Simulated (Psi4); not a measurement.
Single-point calculation, with input and output: H2O2

The run: single-point calculation of H2O2, SMILES OO. Method and program: LCCSD/Sadlej-LPol-ds, RHF (Psi4 1.11).

The geometry comes from this level: PBE0-D4/def2-TZVP.

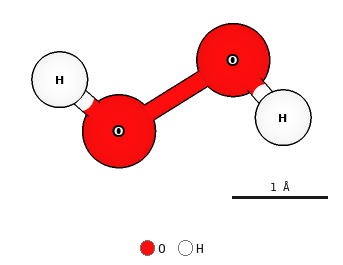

*The structure as given in the input (ball-and-stick view, seen at a tilt).*

Bond lengths as drawn: H–O 0.96 Å and O–O 1.43 Å.

**The input (run.py)**
```python
import psi4

psi4.set_memory(1600000000)
psi4.set_num_threads(1)
psi4.set_output_file('run.log', False)

molecule = psi4.geometry("""
0 1
O
O 1 1.425554
H 1 0.964977 2 101.08665
H 2 0.964981 1 101.08205 3 113.39133
""")

psi4.set_options({
    'basis': 'Sadlej-LPol-ds',
    'reference': 'rhf',
    'freeze_core': True,
    'scf_type': 'pk',
})

E = psi4.energy('lccsd', molecule=molecule)
print('E =', round(E, 9))
for k, v in sorted(psi4.core.scalar_variables().items()):
    print(f'{k:45s} {v:18.10f}')
```

Launch command:
```bash
python run.py
```

**What the program printed**
```
:20:03:50,35 INFO     [psi4.driver.task_planner:259] PLANNING Atomic:  keywords={'FREEZE_CORE': '1', 'REFERENCE': 'RHF', 'SCF_TYPE': 'PK', 'function_kwargs': {}}
:20:03:50,42 INFO     [psi4.driver.driver:531] Compute energy(): method=lccsd, basis=sadlej-lpol-ds, molecule=default, nre=37.28311694677413
:20:04:53,0 INFO     [psi4.driver.driver:534] Return energy(): -151.32892334290307

    h
    h
    h

    -----------------------------------------------------------------------

    Memory:     1.5 GiB
    Threads:    1
                ecpint, einsums, f̶o̶r̶t̶e̶, gauxc, gcp, g̶d̶m̶a̶, geometric, g̶p̶u̶_̶d̶f̶c̶c̶,
                i̶n̶t̶e̶g̶r̶a̶t̶o̶r̶x̶x̶, i̶p̶i̶, libefp, m̶d̶i̶, m̶p̶2̶d̶, m̶r̶c̶c̶, ooo,
                o̶p̶e̶n̶f̶e̶r̶m̶i̶o̶n̶p̶s̶i̶4̶, pcmsolver, p̶s̶i̶4̶f̶o̶c̶k̶c̶i̶, p̶s̶i̶x̶a̶s̶,
                p̶y̶e̶i̶n̶s̶u̶m̶s̶, r̶e̶s̶p̶, s̶i̶m̶i̶n̶t̶, s̶n̶s̶m̶p̶2̶,
                v̶2̶r̶d̶m̶_̶c̶a̶s̶s̶c̶f̶

   => Loading Basis Set <=

    Name: SADLEJ-LPOL-DS
    Role: ORBITAL
    Keyword: BASIS

         ---------------------------------------------------------
                                   SCF
                              RHF Reference
                        1 Threads,   1525 MiB Core
         ---------------------------------------------------------

  ==> Geometry <==

    Molecular point group: c1
    Full point group: C1

    Geometry (in Angstrom), charge = 0, multiplicity = 1:

       Center              X                  Y                   Z               Mass
    ------------   -----------------  -----------------  -----------------  -----------------
         O            0.025759370240    -0.016922975848    -0.712774769532    15.994914619570
         O            0.025759370240    -0.016922975848     0.712779230468    15.994914619570
         H            0.025759370240     0.930045136309    -0.898333399316     1.007825032230
         H           -0.843399167764    -0.392885321592     0.898262601038     1.007825032230

  Running in c1 symmetry.

  Rotational constants: A =     10.20079  B =      0.91052  C =      0.88068 [cm^-1]
  Rotational constants: A = 305812.08564  B =  27296.64293  C =  26402.17462 [MHz]
  Nuclear repulsion =   37.283116946774129

  Charge       = 0
  Multiplicity = 1
  Electrons    = 18
  Nalpha       = 9
  Nbeta        = 9

  ==> Algorithm <==

  SCF Algorithm Type is PK.
  DIIS enabled.
  MOM disabled.
  Fractional occupation disabled.
  Guess Type is SAD.
  Energy threshold   = 1.00e-08
  Density threshold  = 1.00e-08
  Integral threshold = 1.00e-12

  ==> Primary Basis <==

  Basis Set: SADLEJ-LPOL-DS
    Blend: SADLEJ-LPOL-DS
    Number of shells: 42
    Number of basis functions: 98
    Number of Cartesian functions: 104
    Spherical Harmonics?: true
    Max angular momentum: 2

  ==> Integral Setup <==

  Using in-core PK algorithm.
   Calculation information:
      Number of atoms:                   4
      Number of AO shells:              42
      Number of primitives:            160
      Number of atomic orbitals:       104
      Number of basis functions:        98

      Integral cutoff                 1.00e-12
      Number of threads:                 1

  Performing in-core PK
  Using 23537052 doubles for integral storage.
  We computed 408146 shell quartets total.
  Whereas there are 408156 unique shell quartets.

  ==> DiskJK: Disk-Based J/K Matrices <==

    J tasked:                  Yes
    K tasked:                  Yes
    wK tasked:                  No
    Memory [MiB]:             1144
    Schwarz Cutoff:          1E-12

  Minimum eigenvalue in the overlap matrix is 2.9491197055E-05.
  Reciprocal condition number of the overlap matrix is 2.8620241138E-06.
    Using symmetric orthogonalization.

  ==> Pre-Iterations <==

  SCF Guess: Superposition of Atomic Densities via on-the-fly atomic UHF (no occupation information).

   -------------------------
    Irrep   Nso     Nmo
   -------------------------
     A         98      98
   -------------------------
    Total      98      98
   -------------------------

  ==> Iterations <==

                        Total Energy        Delta E     RMS |[F,P]|

   @RHF iter SAD:  -150.03430148797793   -1.50034e+02   0.00000e+00
   @RHF iter   1:  -150.79660734664154   -7.62306e-01   3.48039e-03 DIIS/ADIIS
   @RHF iter   2:  -150.84045611170546   -4.38488e-02   1.40949e-03 DIIS/ADIIS
   @RHF iter   3:  -150.84627930103179   -5.82319e-03   3.08176e-04 DIIS/ADIIS
   @RHF iter   4:  -150.84678091817707   -5.01617e-04   8.13927e-05 DIIS
   @RHF iter   5:  -150.84683355842566   -5.26402e-05   1.72984e-05 DIIS
   @RHF iter   6:  -150.84683733428051   -3.77585e-06   4.85754e-06 DIIS
   @RHF iter   7:  -150.84683778342705   -4.49147e-07   2.03282e-06 DIIS
   @RHF iter   8:  -150.84683788125017   -9.78231e-08   6.86749e-07 DIIS
   @RHF iter   9:  -150.84683789249985   -1.12497e-08   1.77213e-07 DIIS
   @RHF iter  10:  -150.84683789310057   -6.00721e-10   2.28312e-08 DIIS
   @RHF iter  11:  -150.84683789310748   -6.90648e-12   5.78798e-09 DIIS
  Energy and wave function converged.

  ==> Post-Iterations <==

    Orbital Energies [Eh]
    ---------------------

    Doubly Occupied:

       1A    -20.629440     2A    -20.629130     3A     -1.487681
       4A     -1.211112     5A     -0.721814     6A     -0.714978
       7A     -0.617512     8A     -0.516787     9A     -0.482812

    Virtual:

      10A      0.031019    11A      0.040405    12A      0.084874
      13A      0.099833    14A      0.136566    15A      0.139553
      16A      0.149695    17A      0.154186    18A      0.157694
      19A      0.164480    20A      0.172904    21A      0.233695
      22A      0.237551    23A      0.242958    24A      0.256280
      25A      0.266081    26A      0.311302    27A      0.343314
      28A      0.343586    29A      0.396158    30A      0.410876
      31A      0.481866    32A      0.497151    33A      0.503554
      34A      0.521730    35A      0.531436    36A      0.545520
      37A      0.548151    38A      0.576662    39A      0.609345
      40A      0.615057    41A      0.672464    42A      0.683408
      43A      0.700505    44A      0.717788    45A      0.737368
      46A      0.755343    47A      0.760245    48A      0.779339
      49A      0.807876    50A      0.849022    51A      0.951152
      52A      0.997948    53A      1.029104    54A      1.262873
      55A      1.345944    56A      1.361483    57A      1.416624
      58A      1.424197    59A      1.535634    60A      1.571022
      61A      1.593756    62A      1.660720    63A      1.684279
      64A      1.726167    65A      1.812491    66A      1.874617
      67A      1.990589    68A      2.055744    69A      2.073955
      70A      2.306219    71A      2.351713    72A      2.436520
      73A      2.671878    74A      2.743324    75A      2.766452
      76A      3.007002    77A      3.170322    78A      3.314087
      79A      4.073480    80A      4.156928    81A      4.627242
      82A      4.782796    83A      4.833931    84A      4.843328
      85A      4.932420    86A      4.997113    87A      5.166632
      88A      5.224275    89A      5.404548    90A      5.421997
      91A      5.646954    92A      5.667590    93A      5.719066
      94A      6.170903    95A      6.184511    96A      6.622294
      97A     43.551726    98A     43.761934

    Final Occupation by Irrep:
              A
    DOCC [     9 ]
    NA   [     9 ]
    NB   [     9 ]

  @RHF Final Energy:  -150.84683789310748

   => Energetics <=

    Nuclear Repulsion Energy =             37.2831169467741290
    One-Electron Energy =                -282.2373801015345975
    Two-Electron Energy =                  94.1074252616530060
    Total Energy =                       -150.8468378931074767

Computation Completed

Properties will be evaluated at   0.000000,   0.000000,   0.000000 [a0]

Properties computed using the SCF density matrix

 Multipole Moments:

 ------------------------------------------------------------------------------------
     Multipole            Electronic (a.u.)      Nuclear  (a.u.)        Total (a.u.)
 ------------------------------------------------------------------------------------

 L = 1.  Multiply by 2.5417464519 to convert [e a0] to [Debye]
 Dipole X            :          0.1576666           -0.7662648           -0.6085982
 Dipole Y            :         -0.1035736            0.5034083            0.3998348
 Dipole Z            :          0.0000326           -0.0000663           -0.0000337
 Magnitude           :                                                    0.7281893

 ------------------------------------------------------------------------------------

	total time  =         31 seconds =       0.52 minutes
 MINTS: Wrapper to libmints.

   Calculation information:
      Number of threads:                 1
      Number of atoms:                   4
      Number of AO shells:              42
      Number of SO shells:              42
      Number of primitives:            160
      Number of atomic orbitals:       104
      Number of basis functions:        98

      Number of irreps:                  1
      Integral cutoff                 1.00e-12
      Number of functions per irrep: [  98 ]

 OEINTS: Overlap, kinetic, potential, dipole, and quadrupole integrals
         stored in file 35.

      Computing two-electron integrals...done
      Computed 7525424 non-zero two-electron integrals.
        Stored in file 33.

        ==> Transform all two-electron integrals <==

	Presorting SO-basis two-electron integrals.
	Sorting File: SO Ints (nn|nn) nbuckets = 1
	Constructing frozen core operators
	Starting first half-transformation.
	Sorting half-transformed integrals.
	First half integral transformation complete.
	Starting second half-transformation.
	Two-electron integral transformation complete.

	total time  =          4 seconds =       0.07 minutes

        **********************************************************
        *                                                        *
        *                   CCSD Integral Sort                   *
        *                                                        *
        **********************************************************

        CC integral sort will use                    734.25 mb

        Number of (ab|cd) temporary files:                2
        Number of (ab|ci) temporary files:                3
        Starting temporary file number:                 270

        Initial sort........done.

        Sort (IJ|KL)........done.
        Sort (IJ|KA) 1/2....done.
        Sort (IJ|KA) 2/2....done.
        Sort (IA|JB)........done.
        Sort (IJ|AB)........done.
        Sort (IA|BC) 1/3....done.
        Sort (IA|BC) 2/3....done.
        Sort (IA|BC) 3/3....done.
        Sort (AB|CD) 1/2....done.
        Sort (AB|CD) 2/2....done.

	total time  =          2 seconds =       0.03 minutes

        *******************************************************
        *                                                     *
        *                       CEPA(0)                       *
        *        Coupled Electron Pair Approximation          *
        *                  (Linearized CCSD)                  *
        *                                                     *
        *                                                     *
        *******************************************************

  ==> Input parameters <==

        Freeze core orbitals?                 yes
        Use frozen natural orbitals?           no
        r_convergence:                  1.000e-07
        e_convergence:                  1.000e-06
        Number of DIIS vectors:                 8
        Number of frozen core orbitals:         2
        Number of active occupied orbitals:     7
        Number of active virtual orbitals:     89
        Number of frozen virtual orbitals:      0

  ==> Memory <==

        available memory =                           1525.88 mb
        minimum memory requirements for QCISD =         9.02 mb
        (T) algorithm:                                  6.17 mb (low-memory)
        memory requirements for QCISD(T) =              6.17 mb

  ==> Define tiling <==

        v(ab,cd) diagrams will be evaluated in   1 blocks.
        v(ab,ci) diagrams will be evaluated in   1 blocks over ov2.
        v(ab,ci) diagrams will be evaluated in   1 blocks over ov.

  Allocate cpu memory (   131.40 mb).....done.
  Initialize cpu memory..................done.

  Begin CEPA(0) iterations

   Iter  DIIS          Energy       d(Energy)          |d(T)|     time
      0   0 1   -0.4601385721   -0.4601385721    0.2964375634        0
      1   1 1   -0.4608084599   -0.0006698878    0.0584539433        1
      2   2 1   -0.4785371441   -0.0177286842    0.0268879649        0
      3   3 1   -0.4810509291   -0.0025137850    0.0130959271        0
      4   4 1   -0.4819558743   -0.0009049451    0.0042051641        0
      5   5 1   -0.4820488132   -0.0000929389    0.0022099490        0
      6   6 1   -0.4820728908   -0.0000240777    0.0010828644        1
      7   7 1   -0.4820800613   -0.0000071704    0.0006277068        0
      8   8 1   -0.4820825115   -0.0000024502    0.0004272509        0
      9   8 2   -0.4820838810   -0.0000013695    0.0003057276        0
     10   8 3   -0.4820846828   -0.0000008018    0.0002166540        0
     11   8 4   -0.4820852189   -0.0000005362    0.0001259431        1
     12   8 5   -0.4820854157   -0.0000001968    0.0000574677        0
     13   8 6   -0.4820854459   -0.0000000302    0.0000243970        0
     14   8 7   -0.4820854491   -0.0000000032    0.0000107342        0
     15   8 8   -0.4820854496   -0.0000000006    0.0000055856        1
     16   8 1   -0.4820854498   -0.0000000001    0.0000023948        0
     17   8 2   -0.4820854498   -0.0000000000    0.0000012911        0
     18   8 3   -0.4820854498   -0.0000000000    0.0000007655        1
     19   8 4   -0.4820854498   -0.0000000000    0.0000004129        0
     20   8 5   -0.4820854498   -0.0000000000    0.0000002514        0
     21   8 6   -0.4820854498   -0.0000000000    0.0000001945        1
     22   8 7   -0.4820854498   -0.0000000000    0.0000001359        0
     23   8 8   -0.4820854498   -0.0000000000    0.0000000817        0

  CEPA(0) iterations converged!

  CEPA(0) variational energy:      -0.482085449796
  CEPA(0) transition energy:       -0.482085448559

        OS SCS-MP2 correlation energy:          -0.409597184499
        SS SCS-MP2 correlation energy:          -0.039602528353
        SCS-MP2 correlation energy:             -0.449199712852
      * SCS-MP2 total energy:                 -151.296037605960

        OS MP2 correlation energy:              -0.341330987082
        SS MP2 correlation energy:              -0.118807585060
        MP2 correlation energy:                 -0.460138572142
      * MP2 total energy:                     -151.306976465250

        OS CEPA(0) correlation energy:          -0.377912914754
        SS CEPA(0) correlation energy:          -0.104172533804
        CEPA(0) correlation energy:             -0.482085449796
      * CEPA(0) total energy:                 -151.328923342903

  Total time for CEPA(0) iterations:       3.35 s (user)
                                        2.78 s (system)
                                           6 s (total)

  Time per iteration:                   0.15 s (user)
                                        0.12 s (system)
                                        0.26 s (total)

	total time  =          6 seconds =       0.10 minutes
```

**Standard output**
```
E = -151.328923343
CEPA(0) CORRELATION ENERGY                         -0.4820854498
CEPA(0) DOUBLES ENERGY                             -0.4820854486
CEPA(0) OPPOSITE-SPIN CORRELATION ENERGY           -0.3779129148
CEPA(0) SAME-SPIN CORRELATION ENERGY               -0.1041725338
CEPA(0) SINGLES ENERGY                              0.0000000000
CEPA(0) TOTAL ENERGY                             -151.3289233429
CURRENT CORRELATION ENERGY                         -0.4820854498
CURRENT ENERGY                                   -151.3289233429
CURRENT REFERENCE ENERGY                         -150.8468378931
DD SOLVATION ENERGY                                 0.0000000000
HF KINETIC ENERGY                                 150.6767351644
HF POTENTIAL ENERGY                              -301.5235730575
HF TOTAL ENERGY                                  -150.8468378931
HF VIRIAL RATIO                                     2.0011289250
LCCSD CORRELATION ENERGY                           -0.4820854498
LCCSD DOUBLES ENERGY                               -0.4820854486
LCCSD OPPOSITE-SPIN CORRELATION ENERGY             -0.3779129148
LCCSD SAME-SPIN CORRELATION ENERGY                 -0.1041725338
LCCSD SINGLES ENERGY                                0.0000000000
LCCSD TOTAL ENERGY                               -151.3289233429
MP2 CORRELATION ENERGY                             -0.4601385721
MP2 DOUBLES ENERGY                                 -0.4601385721
MP2 OPPOSITE-SPIN CORRELATION ENERGY               -0.3413309871
MP2 SAME-SPIN CORRELATION ENERGY                   -0.1188075851
MP2 SINGLES ENERGY                                  0.0000000000
MP2 TOTAL ENERGY                                 -151.3069764652
NUCLEAR REPULSION ENERGY                           37.2831169468
ONE-ELECTRON ENERGY                              -282.2373801015
PCM POLARIZATION ENERGY                             0.0000000000
PE ENERGY                                           0.0000000000
SCF ITERATION ENERGY                             -150.8468378931
SCF ITERATIONS                                     11.0000000000
SCF TOTAL ENERGY                                 -150.8468378931
TWO-ELECTRON ENERGY                                94.1074252617
```

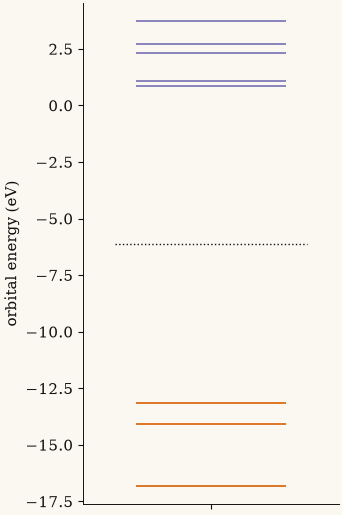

*Orbital energies near the frontier (SCF reference); the dotted line parts filled from empty levels, and levels within 0.02 eV of each other stand side by side.*

Highest filled −13.14 eV, lowest empty 0.84 eV, 13.98 eV apart.

**Results in brief**

- outcome: converged
- total energy: −151.328923 hartree
- SCF energy: −150.846838 hartree
- MP2 energy: −151.306976 hartree
- correlation energy: −0.482085 hartree
- basis functions: 98
- HOMO of the SCF reference: −13.14 eV
- LUMO of the SCF reference: 0.84 eV
- hardware: 1 thread of Intel Xeon @ 2.90GHz (Ice Lake), 16 GiB of memory available, shared host
- wall time: 66 s
- peak memory: 0.87 GiB
